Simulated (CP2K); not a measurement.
**CH4SSi (SMILES C1[SiH2]S1): rPW86PBE/STO-3G (ngrids 4)**

What is the energy difference between two shapes of CH4SSi at rPW86PBE/STO-3G (ngrids 4)? 

The results are computed with CP2K 2026.2.

3 further runs of the same task are left out: 3 that didn't finish.

## (1) Starting point

CH4SSi has 7 atoms, charge 0, and is taken as a singlet. As SMILES, `C1[SiH2]S1`. The shape is that of a GFN2-xTB optimisation.

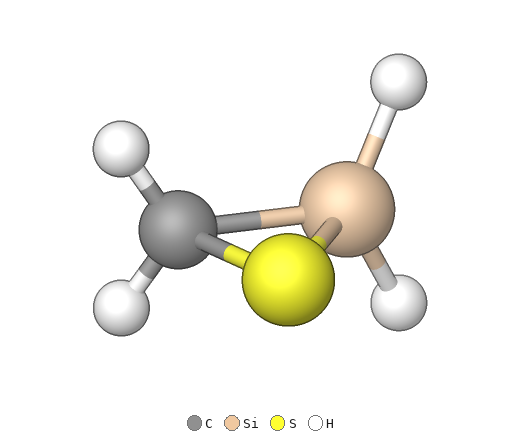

The structure, seen from a chosen angle (carbon grey, silicon light orange, sulfur yellow, hydrogen white).

## (2) The charge distribution at rPW86PBE/STO-3G (ngrids 4)

File molecule.inp:

```
&force_eval
 method QS
 &dft
  basis_set_file_name ./sto_3g.basis
  potential_file_name POTENTIAL
  # Quickstep
  &qs
   method GAPW
   eps_default 1.0E-10
  &end qs
  &mgrid
   cutoff 250
   rel_cutoff 50
   ngrids 4
  &end mgrid
  &poisson
   periodic NONE
   poisson_solver MULTIPOLE
  &end poisson
  &scf
   scf_guess ATOMIC
   eps_scf 1.0E-06
   max_scf 40
   &ot
    minimizer CG
    preconditioner FULL_SINGLE_INVERSE
    linesearch 3PNT
   &end ot
   &outer_scf
    eps_scf 1.0E-06
    max_scf 10
   &end outer_scf
  &end scf
  &xc
   &xc_functional
    &gga_x_rpw86
    &end gga_x_rpw86
    &gga_c_pbe
    &end gga_c_pbe
   &end xc_functional
  &end xc
  &localize
   method JACOBI
   operator BERRY
   eps_localization 1.0E-5
   &print
    &wannier_centers
     ions+centers T
     filename =centres.xyz
    &end wannier_centers
    &wannier_spreads
     filename =spreads.txt
    &end wannier_spreads
   &end print
  &end localize
  # extra output
  &print
   &moments
    periodic F
    reference COM
    max_moment 2
   &end moments
   &mo_cubes
    nlumo 3
    nhomo -1
    write_cube F
   &end mo_cubes
   &hirshfeld OFF
   &end hirshfeld
   &overlap_condition ON
   &end overlap_condition
  &end print
 &end dft
 &subsys
  &cell
   abc 10.7 9.7 10.1
   periodic NONE
  &end cell
  &coord
   C     -0.705880    -0.099430    -0.601500
   Si     0.760390     0.265310     0.501600
   S     -0.559360    -1.384420     0.732630
   H     -0.568670    -0.520440    -1.587440
   H     -1.620200     0.470280    -0.517580
   H      0.616220     1.320930     1.480850
   H      2.077510    -0.052240    -0.008550
  &end coord
  &topology
   &center_coordinates
   &end center_coordinates
  &end topology
  &kind C
   basis_set STO-3G
   potential ALL
  &end kind
  &kind Si
   basis_set STO-3G
   potential ALL
  &end kind
  &kind S
   basis_set STO-3G
   potential ALL
  &end kind
  &kind H
   basis_set STO-3G
   potential ALL
  &end kind
 &end subsys
 &print
  &forces ON
  &end forces
 &end print
&end force_eval
&global
 project_name molecule
 run_type ENERGY_FORCE
 print_level MEDIUM
&end global
```

Run with:

```
$ OMP_NUM_THREADS=1 cp2k.psmp molecule.inp > molecule.out
```

Output:

```text
CP2K| version string:                                       CP2K version 2026.2
[...]
 GLOBAL| Method name                                                        CP2K
[...]
 GLOBAL| Run type                                                   ENERGY_FORCE
[...]
 DFT| Spin restricted Kohn-Sham (RKS) calculation                            RKS
 DFT| Multiplicity                                                             1
[...]
 DFT| Charge                                                                   0
[...]
 FUNCTIONAL| GGA_C_PBE:
[...]
 FUNCTIONAL| GGA_X_RPW86:
[...]
 QS| Method:                                                                GAPW
[...]
 QS| Density cutoff [a.u.]:                                                125.0
[...]
 QS| Relative density cutoff [a.u.]:                                        25.0
[...]
                             - Atoms:                                          7
[...]
                             - Spherical basis functions:                     27
[...]
 Number of electrons:                                                         40
[...]
     1 OT CG       0.64E-01    0.6     1.65255857      -697.5766312960 -6.98E+02
[...]
    33 OT CG       0.20E-02    0.6     0.00000089      -720.6276653421 -1.25E-12
  *** SCF run converged in    33 steps ***
[...]
  Overlap energy of the core charge distribution:               0.00000240004518
  Self energy of the core charge distribution:               -332.35854182809635
  Core Hamiltonian energy:                                   -384.53964420834109
  Hartree energy:                                              78.50227226136819
  Exchange-correlation energy:                                -10.44208575801585
[...]
                     Mulliken Population Analysis
 #  Atom  Element  Kind  Atomic population                           Net charge
       1     C        1          6.377575                             -0.377575
       2     Si       2         13.515939                              0.484061
       3     S        3         16.050034                             -0.050034
       4     H        4          0.926225                              0.073775
       5     H        4          0.926432                              0.073568
       6     H        4          1.101714                             -0.101714
       7     H        4          1.102082                             -0.102082
 # Total charge                             40.000000                  0.000000
[...]
  Dipole moment [Debye]
    X=  0.9590507E+00 Y=  0.1061126E+01 Z= -0.3923226E-01  Total=      1.4308408
  Quadrupole moment [Debye*Angstrom]
[...]
 HOMO - LUMO gap [eV] :    5.080353
[...]
 ENERGY| Total FORCE_EVAL ( QS ) energy [hartree]           -720.627665342131763
 FORCES| Atomic forces [hartree/bohr]
 FORCES|   Atom     x               y               z               |f|
 FORCES|      1  1.07295911E-02 -8.48026878E-03  1.82390935E-02   2.27970090E-02
 FORCES|      2 -1.77996125E-02 -1.64286799E-02 -2.70875260E-03   2.43734501E-02
 FORCES|      3  6.19394803E-03 -8.82827774E-05  5.27952505E-03   8.13917507E-03
 FORCES|      4  3.42827955E-03 -4.83939120E-04 -1.90896142E-02   1.94010481E-02
 FORCES|      5 -1.26087294E-02  1.45530699E-02 -2.65938800E-03   1.94382161E-02
 FORCES|      6  4.83616006E-03  5.80993862E-03  6.25401825E-04   7.58518017E-03
 FORCES|      7  5.25482703E-03  4.90869605E-03  7.83987058E-06   7.19086681E-03
 FORCES| Sum     3.44638970E-05 -2.09466048E-04 -3.05894473E-04
 FORCES| Total atomic force                                       3.72337500E-04
[...]
```

It also wrote spreads.txt:

```text
20
1_0
     1      0.19890009      0.19819271
     2      0.29526797      0.29371363
     3      0.10275433      0.10256565
     4      0.18646065      0.18584074
     5      0.01439894      0.01439523
     6      0.18666934      0.18602431
     7      0.19765999      0.19695535
     8      0.29451267      0.29293491
     9      0.29160463      0.29008401
    10      0.01873964      0.01873335
    11      0.29314933      0.29157800
    12      3.03039365      2.86620097
    13      2.31885778      2.22208171
    14      3.18462257      3.00701778
    15      2.31311891      2.21963602
    16      3.28928767      3.10263380
    17      3.18972434      3.01483959
    18      3.34226959      3.13410626
    19      4.34555678      4.00649843
    20      3.00351723      2.84796517
 Total    30.0974661007   28.4919976290
```

Run time: 3.4 min. Hardware: 1 thread of Arm Neoverse V1, shared host; peak memory 0.53 GiB.

Atomic charges (e):

```
atom  Mulliken
  C1    -0.378
 Si2    +0.484
  S3    -0.050
  H4    +0.074
  H5    +0.074
  H6    -0.102
  H7    -0.102
```

## (3) The distorted shape at the same level

File job.inp:

```
&GLOBAL
  PROJECT job
  RUN_TYPE ENERGY_FORCE
  PRINT_LEVEL MEDIUM
&END GLOBAL

&FORCE_EVAL
  METHOD QS
  &DFT
    BASIS_SET_FILE_NAME ./sto_3g.basis
    POTENTIAL_FILE_NAME POTENTIAL
    # Quickstep
    &QS
      METHOD GAPW
      EPS_DEFAULT 1.0E-10
    &END QS
    # plane-wave cutoff in Ry
    &MGRID
      CUTOFF 250
      REL_CUTOFF 50
      NGRIDS 4
    &END MGRID
    &POISSON
      PERIODIC NONE
      POISSON_SOLVER MULTIPOLE
    &END POISSON
    # self-consistent field
    &SCF
      SCF_GUESS ATOMIC
      EPS_SCF 1.0E-06
      MAX_SCF 40
      &OT
        MINIMIZER CG
        PRECONDITIONER FULL_SINGLE_INVERSE
        LINESEARCH 3PNT
      &END OT
      &OUTER_SCF
        EPS_SCF 1.0E-06
        MAX_SCF 10
      &END OUTER_SCF
    &END SCF
    # exchange and correlation
    &XC
      &XC_FUNCTIONAL
        &GGA_X_RPW86
        &END GGA_X_RPW86
        &GGA_C_PBE
        &END GGA_C_PBE
      &END XC_FUNCTIONAL
    &END XC
    &LOCALIZE
      METHOD JACOBI
      OPERATOR BERRY
      EPS_LOCALIZATION 1.0E-5
      # extra output
      &PRINT
        &WANNIER_CENTERS
          IONS+CENTERS T
          FILENAME =centres.xyz
        &END WANNIER_CENTERS
        &WANNIER_SPREADS
          FILENAME =spreads.txt
        &END WANNIER_SPREADS
      &END PRINT
    &END LOCALIZE
    # extra output
    &PRINT
      &MOMENTS
        PERIODIC F
        REFERENCE COM
        MAX_MOMENT 2
      &END MOMENTS
      &MO_CUBES
        NLUMO 3
        NHOMO -1
        WRITE_CUBE F
      &END MO_CUBES
      &HIRSHFELD OFF
      &END HIRSHFELD
      &OVERLAP_CONDITION ON
      &END OVERLAP_CONDITION
    &END PRINT
  &END DFT
  &SUBSYS
    &CELL
      ABC 10.8 9.8 10
      PERIODIC NONE
    &END CELL
    &COORD
      C     -0.691926    -0.089558    -0.585745
      Si     0.740534     0.184339     0.482059
      S     -0.559876    -1.447524     0.653038
      H     -0.541456    -0.501480    -1.511265
      H     -1.615443     0.482594    -0.533112
      H      0.580347     1.382891     1.486948
      H      2.172632    -0.066866    -0.039100
    &END COORD
    &TOPOLOGY
      &CENTER_COORDINATES
      &END CENTER_COORDINATES
    &END TOPOLOGY
    &KIND C
      BASIS_SET STO-3G
      POTENTIAL ALL
    &END KIND
    &KIND Si
      BASIS_SET STO-3G
      POTENTIAL ALL
    &END KIND
    &KIND S
      BASIS_SET STO-3G
      POTENTIAL ALL
    &END KIND
    &KIND H
      BASIS_SET STO-3G
      POTENTIAL ALL
    &END KIND
  &END SUBSYS
  &PRINT
    &FORCES ON
    &END FORCES
  &END PRINT
&END FORCE_EVAL
```

Run with:

```
$ OMP_NUM_THREADS=1 cp2k.psmp job.inp > job.out
```

Output:

```text
CP2K| version string:                                       CP2K version 2026.2
[...]
 GLOBAL| Method name                                                        CP2K
[...]
 GLOBAL| Run type                                                   ENERGY_FORCE
[...]
 DFT| Spin restricted Kohn-Sham (RKS) calculation                            RKS
 DFT| Multiplicity                                                             1
[...]
 DFT| Charge                                                                   0
[...]
 FUNCTIONAL| GGA_C_PBE:
[...]
 FUNCTIONAL| GGA_X_RPW86:
[...]
 QS| Method:                                                                GAPW
[...]
 QS| Density cutoff [a.u.]:                                                125.0
[...]
 QS| Relative density cutoff [a.u.]:                                        25.0
[...]
                             - Atoms:                                          7
[...]
                             - Spherical basis functions:                     27
[...]
 Number of electrons:                                                         40
[...]
     1 OT CG       0.64E-01    0.6     1.65041439      -698.4284408094 -6.98E+02
[...]
    39 OT CG       0.71E-03    0.6     0.00000053      -720.6134382615 -9.09E-13
  *** SCF run converged in    39 steps ***
[...]
  Overlap energy of the core charge distribution:               0.00000558593205
  Self energy of the core charge distribution:               -332.35854182809635
  Core Hamiltonian energy:                                   -384.50037866261499
  Hartree energy:                                              78.49311375439483
  Exchange-correlation energy:                                -10.44856631527737
[...]
                     Mulliken Population Analysis
 #  Atom  Element  Kind  Atomic population                           Net charge
       1     C        1          6.411104                             -0.411104
       2     Si       2         13.508574                              0.491426
       3     S        3         16.039261                             -0.039261
       4     H        4          0.913444                              0.086556
       5     H        4          0.924113                              0.075887
       6     H        4          1.103377                             -0.103377
       7     H        4          1.100127                             -0.100127
 # Total charge                             40.000000                  0.000000
[...]
  Dipole moment [Debye]
    X=  0.8383818E+00 Y=  0.7757151E+00 Z= -0.6130174E-01  Total=      1.1438426
  Quadrupole moment [Debye*Angstrom]
[...]
 HOMO - LUMO gap [eV] :    5.039227
[...]
 ENERGY| Total FORCE_EVAL ( QS ) energy [hartree]           -720.613438261525403
 FORCES| Atomic forces [hartree/bohr]
 FORCES|   Atom     x               y               z               |f|
 FORCES|      1 -2.08297652E-02  9.14882890E-03  3.53842723E-02   4.20669337E-02
 FORCES|      2  4.00359789E-02  3.18344567E-02  3.21341876E-02   6.04062766E-02
 FORCES|      3 -7.42377634E-05 -1.03860635E-02  1.89133750E-02   2.15775712E-02
 FORCES|      4  8.78630504E-03 -1.73471975E-02 -7.15632401E-02   7.41580862E-02
 FORCES|      5 -6.35793286E-03  1.08277821E-02  3.86840726E-05   1.25564992E-02
 FORCES|      6  8.54843292E-03 -3.21015616E-02 -2.54760584E-02   4.18642510E-02
 FORCES|      7 -3.04656429E-02  8.46266232E-03  1.01981241E-02   3.32230911E-02
 FORCES| Sum    -3.56861820E-04  4.38907373E-04 -3.70655544E-04
 FORCES| Total atomic force                                       6.76295478E-04
[...]
```

It also wrote spreads.txt:

```text
20
1_0
     1      0.18747571      0.18685151
     2      0.29258705      0.29107802
     3      0.10299101      0.10280261
     4      0.19742466      0.19672586
     5      0.01440023      0.01439654
     6      0.19907797      0.19837569
     7      0.18774009      0.18709407
     8      0.29666159      0.29502485
     9      0.01873525      0.01872901
    10      0.29517199      0.29363647
    11      0.29219670      0.29064505
    12      3.11039436      2.93757221
    13      2.24811970      2.15760441
    14      3.37173770      3.17732995
    15      2.32320619      2.22975863
    16      3.13900637      2.96995209
    17      3.39291226      3.19054884
    18      3.33520201      3.12849625
    19      4.28914318      3.96495589
    20      3.05615522      2.89625642
 Total    30.3503392677   28.7278343493
```

Wall time 3.7 min (1 thread of Arm Neoverse V1, shared host); peak memory 0.52 GiB.

Atomic charges (e):

```
atom  Mulliken
  C1    -0.411
 Si2    +0.491
  S3    -0.039
  H4    +0.087
  H5    +0.076
  H6    -0.103
  H7    -0.100
```

## (4) What came out

At rPW86PBE/STO-3G (ngrids 4):

```
                                 quantity          value
                first shape: total energy  -720.62767 Eh
               first shape: dipole moment         1.43 D
                 first shape: HOMO energy       -1.67 eV
                 first shape: LUMO energy        3.41 eV
               first shape: HOMO–LUMO gap        5.08 eV
    first shape: largest force on an atom     1.253 eV/Å
            distorted shape: total energy  -720.61344 Eh
           distorted shape: dipole moment         1.14 D
             distorted shape: HOMO energy       -1.88 eV
             distorted shape: LUMO energy        3.16 eV
           distorted shape: HOMO–LUMO gap        5.04 eV
distorted shape: largest force on an atom     3.813 eV/Å
   energy change with the atoms displaced       0.387 eV
```

**Reading.** With the atoms displaced the energy rises by 0.39 eV (8.9 kcal/mol). The first shape isn't relaxed at this level, so the change isn't measured from a minimum. The minimal basis adds a large error of its own. The largest force (first shape) is 1.25 eV/Å: the shape isn't a stationary point for this species at this level.
